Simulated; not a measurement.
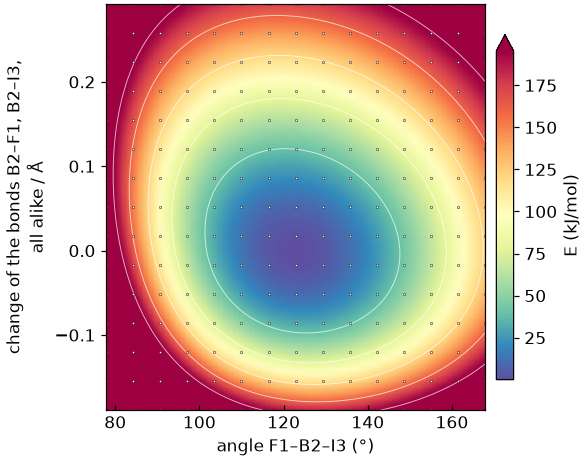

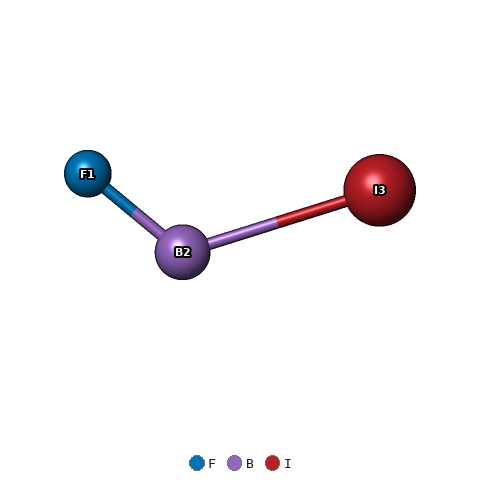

Energy landscape of BFI, SMILES F[B]I, spin multiplicity 2. The first coordinate is: angle F1–B2–I3; the second: change of the bonds B2–F1, B2–I3, all alike. Nothing is relaxed (all other coordinates rigid). Grid: 15 × 15 points. Points are written as (first, second). All energies are given in kJ/mol relative to the relaxed molecule at the same level. These are results of UHF/def2-TZVP, not measurements.

In the figure: a smooth colour map with a few white contour lines, dots at the grid points, one colour for all values above the top of the scale. Between grid points the surface is interpolated. The second picture is the structure at the lowest point.

Q: What does the map say about the system?

A: The lowest grid point is at (122.8°, 0.017 Å), 1.0 kJ/mol from the relaxed molecule at the same level. It is the only kind of minimum in the scanned range. The highest grid point, (77.8°, −0.189 Å), lies 590 kJ/mol above the lowest. Round the minimum the two coordinates are weakly coupled (coupling 0.11 in units of the two stiffnesses).

Each point was launched as `dft run input.yaml --threads 1 --pin off --max-ram 2560MiB --backend cpu --events-out ev --progress --plain --runs-dir out`. Time for the 225 points that were run: 8 min on 1 thread of Intel(R) Xeon(R) 6975P-C (Granite Rapids), with other jobs on the host.
